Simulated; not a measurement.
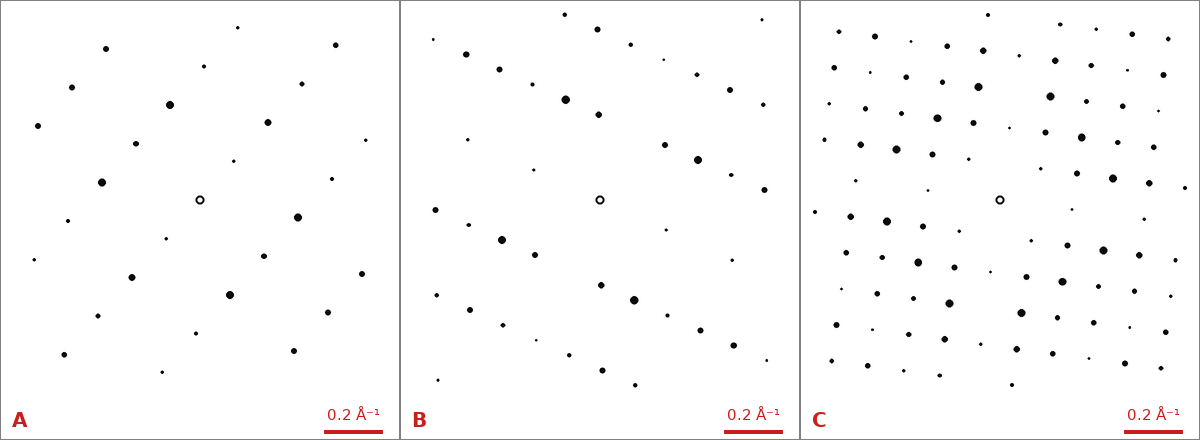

Kinematic zone-axis patterns, calculated for 200 keV electrons with B = 0.5 Å².

All three come from Th₃Ga₂, space group P4/mbm (No. 127), a = 7.855 Å, c = 4.206 Å. Structure: coordinates from a relaxation at fixed volume with DFT PBEsol, scalar-relativistic, plane waves, PAW.

### Assign the zone axes [001], [101], [112] to A, B and C.

A is [112]: rectangular net of 1 -1 0 (weak) at d = 5.55 Å and 1 1 -1 at d = 3.35 Å, at 90.0°. B is [101]: rectangular net of 0 1 0 (itself extinct) at d = 7.85 Å and 1 0 -1 (itself extinct) at d = 3.71 Å, at 90.0°. C is [001]: square net of 0 1 0 (itself extinct) at d = 7.85 Å and -1 0 0 (itself extinct) at d = 7.85 Å, at 90.0°.

The PBEsol fixed-volume relaxation behind this (10 atoms in its input) took 21 s of wall time on 8 threads of Intel Xeon 6975P-C (Granite Rapids), with a peak memory of 1.5 GiB. The host was shared, so the time is rough. The program was a development build.
